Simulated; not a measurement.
# CuAu in the L11 ordering: electron–phonon coupling and resistivity, part 2 of 4

Question: is the lattice of CuAu in the L11 ordering stable, and if so, what are its coupling constant and resistivity?

DFT PBEsol, scalar-relativistic, plane waves, PAW.

So far. Step 2 (Relaxation): The largest force is now zero by symmetry and the largest stress component 0.0030 GPa. Step 3 (Tight relaxation): The largest force is now zero by symmetry and the largest stress component 1.1e-4 GPa, small enough for phonons. The relaxed cell has a = 2.831, c = 12.556 Å (conventional setting).

The structure was built from a prototype and need not be the compound's stable phase.

**4. Phonons: q 2×2×2, k 6×6×6**

Couplings are defined for a stable lattice alone, so phonons come first.

input.yaml reads:

```yaml
crystal:
  lattice:
    - [3.75062803, 1.7491570343, 1.7491570343]
    - [1.7491570343, 3.75062803, 1.7491570343]
    - [1.7491570343, 1.7491570343, 3.75062803]
  atoms:
    - { symbol: Au, position: [0.0, 0.0, 0.0] }
    - { symbol: Cu, position: [0.5, 0.5, 0.5] }
kpoints:
  mp_grid: { grid: [6, 6, 6] }
hamiltonian:
  xc: pbesol
scf:
  occupations: { method: methfessel_paxton, width: 0.2 }
output:
  eigenvalues: true
phonons:
  method: dfpt
  qmesh: [2, 2, 2]
  temperatures: { t_max: 1000, t_step: 50 }
  qpath:
    path:
      - [[0.0, 0.0, 0.0], [0.5, 0.5, 0.5], [0.80792196, 0.19207804, 0.5]]
      - [[0.5, -0.19207804, 0.19207804], [0.5, 0.0, 0.0], [0.0, 0.0, 0.0], [0.34603902, -0.34603902, 0.0]]
      - [[0.65396098, 0.0, 0.34603902], [0.5, 0.0, 0.5], [0.0, 0.0, 0.0]]
    npoints: 10
```

The run is started by

```bash
> dft run input.yaml --threads 4 --pin off --max-ram 8192MiB --backend cpu --events-out ev --progress --plain --runs-dir out
```

Numbers of over 12 decimals in the logs are rounded to 6 here.

The log of the run:

```text
[...]
Crystal: 2 atoms, lattice volume = 29.038 Å³
Basis set: ecut = 420 eV, 565 PW (Γ), exchange–correlation on 64×64×64 points (8 copies of the dense FFT grid, shifted against one another)
Bands: 23, of which v1, the nominal top of the filled ones, is band 19 counted from 1 (18 counted from 0)
Symmetry: 12 space group operations
k-points: 32 of 216
[...]
SCF iter   1: F=—  HF=-19595.790638 eV  |F-HF|=—  |Δ(HF+E_count)|=         —  Δρ=2.43e-2  dr2=1.13e-1  ethr=1.77e-3  ⟨swp⟩=4.5  Hψ=2689  notcnv=0
[...]
SCF iter   8: F=-19595.772541 eV  HF=-19595.772541 eV  |F-HF|=3.64e-12  |Δ(HF+E_count)|=  2.15e-10  S|Δr|=    0.00e0  Δρ=1.02e-7  dr2=1.47e-12  ethr=1.00e-12  ⟨swp⟩=4.8  Hψ=3571  notcnv=0
SCF 1 converged in 8 iterations: F = -19595.772541 eV  dr2 = 1.47e-12
[...]
SCF iter   2: F=-19595.772541 eV  HF=-19595.772541 eV  |F-HF|=1.09e-11  |Δ(HF+E_count)|=   8.84e-7  S|Δr|=    0.00e0  Δρ=2.07e-7  dr2=7.86e-12  ethr=1.00e-12  ⟨swp⟩=5.8  Hψ=2820  notcnv=0
SCF 2 converged in 2 iterations: F = -19595.772541 eV  dr2 = 7.86e-12
phonons: the bands overlap, so this run is a metal and interpolates without the dipole-dipole term. If the crystal is really an insulator or semiconductor, its LO-TO splitting is missing
NSCF: frozen V_eff on 32 k-points
WARN: eigensolver did not converge (k=14): 1 band(s) unlocked after 20 sweeps at ethr=1.16e-12 eV (storage-precision floor; scheduled 1.00e-12 eV) (lowest unlocked band 22, counted from 0; max residual 5.10e-5 eV among the unlocked bands, 5.10e-5 eV over every band; other slots of this pass that fall short are told together in one closing line; warning suppressed until the next SCF loop or pass starts)
WARN: eigensolver did not converge in 2 slots of this pass, the one above among them; of largest residual over every band (k=14): 1 band(s) unlocked (lowest unlocked band 22, counted from 0; max residual 5.10e-5 eV among the unlocked bands, 5.10e-5 eV over every band); of lowest unlocked band (k=14): band 22
[...]
DFPT response loops at q = (0, 0, 0) (fractional): preconditioner auto → Kerker (q_TF=auto, 2.853 Å⁻¹) (partly filled bands, converged f_vac=0.000); β = 1.00, the filter's whole step (`scf.mixing.beta` (0.50) is not read by the response loops under this deck's `scf.mixing.preconditioner`; to damp them name `kerker` or `kerker_dos`, under which they read `scf.mixing.beta`, and type it under 1.00, their step now; both keys bind the ground state too); Broyden in place of MSR1
[...]
SCF converged after 8 iterations
Stability not checked: this state was not tested for a lower state beside it, because cold or Methfessel-Paxton smearing, or corrected tetrahedra, fill the levels in a way that the test cannot read (fill_not_monotonic; see scf.lower_state_search)
Free energy (F): -19595.772541 eV
[...]
Internal energy: -19595.769881 eV  (E = F + TS)
E sigma→0 (E₀):  -19595.771876 eV
Entropy (-TS):   -0.002660 eV (-1.330 meV/atom)
Fermi energy:    18.853678 eV
[...]
--- Band table (eV; the first three rows and the last of 32) ---
  k-point 0: bands = [... 15 lower, 16.6178, 16.6178, 17.3102, 17.3102, 18.5891, 23.7961, 33.4264, 35.3264]
  k-point 1: bands = [... 15 lower, 16.2953, 16.5095, 16.7194, 17.1531, 20.5814, 24.2629, 30.8056, 34.1489]
  k-point 2: bands = [... 15 lower, 15.9736, 16.8386, 16.9358, 16.9924, 22.4351, 24.7574, 26.8732, 29.8919]
  k-point 31: bands = [... 15 lower, 15.9469, 16.2375, 16.2375, 16.6275, 16.6275, 31.4605, 33.8508, 33.9437]
--- Phonons (Γ-DFPT): 2 representative perturbations + reference (Σ response iterations 6) ---
  ASR residual: 8.003e-5 → 0.000e0 eV/Å²; symmetrization residual: 7.172e-6 eV/Å²
  ASR residual per site (eV/Å²): 9.15e-6 8.00e-5
  Γ frequencies (cm⁻¹): 0.00 0.00 0.00 116.89 116.89 223.30
--- Phonons (arbitrary-q DFPT): 4 irreducible q on the 2×2×2 mesh ---
  q = [0.0000, 0.0000, 0.0000] (star 1, of the zone-centre solve; hermiticity 3.16e-6, symmetrization 7.59e-13): -0.00 0.00 0.00 116.89 116.89 223.30
  q = [0.0000, 0.0000, -0.5000] (star 3, 4 solved perturbations in 360 linear systems a pass and spin channel, the states on 112 of 216 k-point pairs; hermiticity 1.63e-7, symmetrization 8.19e-8): 83.64 84.63 113.30 126.43 165.47 190.30
[...]
q = [-0.5000, -0.5000, -0.5000] (star 1, 2 solved perturbations on 68 of 216 k-point pairs; hermiticity 1.83e-12, symmetrization 2.97e-12): 55.16 55.16 104.07 104.07 113.50 200.01
  sum rule: each row above includes the acoustic sum rule's correction from the zone centre's row sums; it moved no ω² by more than (0.62 cm⁻¹)²
  mesh force constants: q→R imaginary residual 2.06e-17; ASR residual 8.003e-5 → 0.000e0 eV/Å²; symmetrization residual 5.329e-15 eV/Å²
  interpolated dispersion: 73 rows × 6 modes
  density of states and harmonic sums: on the 26×26×26 q-mesh, interpolated from the force constants of a 2×2×2 supercell (no non-analytic term)
  largest difference from the sums on the solved wave vectors: F 6.74e-2 eV, S 9.97e-5 and C_V 3.23e-5 eV/K
  zero-point energy: 0.044316 eV/cell   skipped modes (ω ≤ 0): 3   left out of the sums: 2.84e-5 of the cell's modes: C_V's classical limit lies that fraction below 3 k_B per atom; for a crystal, a wire or a layer, F and S can be off by more, and a phonons.interpolated_qmesh denser along its periods is the remedy for the sampling
```

It took 30 s on 4 threads of Intel Xeon Platinum 8488C (Sapphire Rapids), shared host; peak memory 0.66 GiB; 1.8 min of CPU time.

The column dr2 measures how far the density is from self-consistency, as an energy; F and HF (Harris–Foulkes) agree once it is small.

This step gave:

```yaml
zero_point_energy: 0.04432 eV/cell
share_of_imaginary_modes_in_the_plain_interpolation_between_solved_wavevectors: 0
highest_frequency_solved_or_plainly_interpolated: 223.3 cm⁻¹
debye_temperature_second_moment: 242 K
```

Solved on the 2×2×2 mesh alone; all other wavevectors are interpolated. The phonon branches at the labelled points (cm⁻¹):

| point | branch 1 | branch 2 | branch 3 | branch 4 | branch 5 | branch 6 |
| --- | --- | --- | --- | --- | --- | --- |
| Γ | 0 | 0 | 0 | 117 | 117 | 223 |
| T | 55 | 55 | 104 | 104 | 114 | 200 |
| H2 | 37 | 107 | 126 | 136 | 155 | 205 |
| jump to H0 | 37 | 107 | 126 | 136 | 155 | 205 |
| L | 84 | 85 | 113 | 126 | 166 | 190 |
| Γ | 0 | 0 | 0 | 117 | 117 | 223 |
| S0 | 40 | 111 | 117 | 146 | 151 | 204 |
| jump to S2 | 40 | 111 | 117 | 146 | 151 | 204 |
| F | 18 | 64 | 125 | 132 | 166 | 216 |
| Γ | 0 | 0 | 0 | 117 | 117 | 223 |

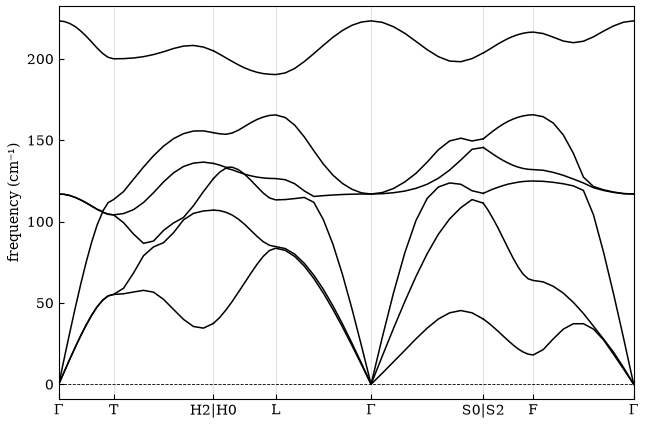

Phonon branches along the path.

Lowest modes at the softest wavevector of the mesh. The modes at q = (0.500, 0.000, 0.500) (shares of kinetic energy by element, %):

| mode | frequency (cm⁻¹) | Au % | Cu % |
| --- | --- | --- | --- |
| 1 | 18.0 | 68 | 32 |
| 2 | 63.8 | 69 | 31 |
| 3 | 124.9 | 58 | 42 |
| 4 | 131.9 | 31 | 69 |
| 5 | 165.6 | 40 | 60 |
| 6 | 216.4 | 34 | 66 |

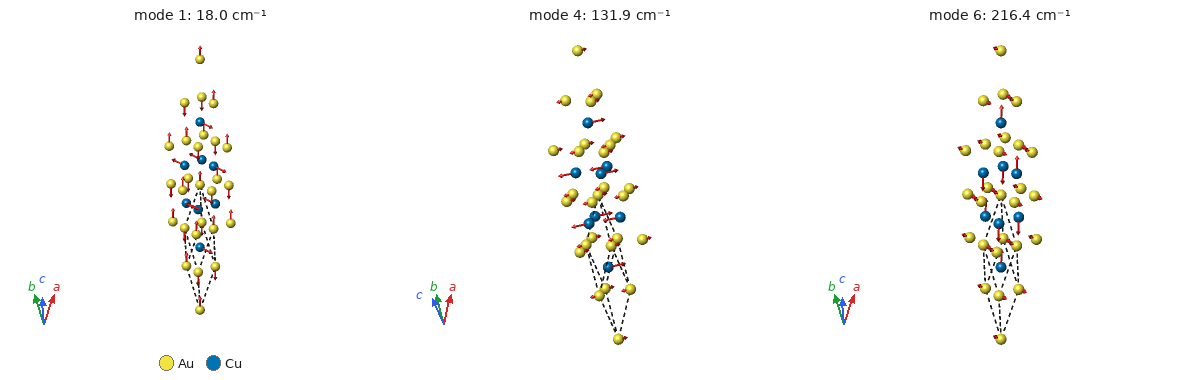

Displacement patterns of modes 1, 4 and 6 at q = (0.500, 0.000, 0.500); arrows are exaggerated. 2×2×2 cells are drawn. The axes are those of the cell as run, not the conventional ones. Some periodic images of atoms are drawn too.

Among the solved wavevectors the lowest mode, translations apart, is 18 cm⁻¹, so these are real on this k mesh.

(Continued in part 3 of 4.)

[Logs are printed without paths, hosts, clocks, repeated set-up lines and the standing remarks that a program may print on its own settings, such as how far it seeks lower states.]

[Hosts, paths, dates, database ids (printed as entryN), source tags and the programs' standing remarks are cut or masked in the printed files.]
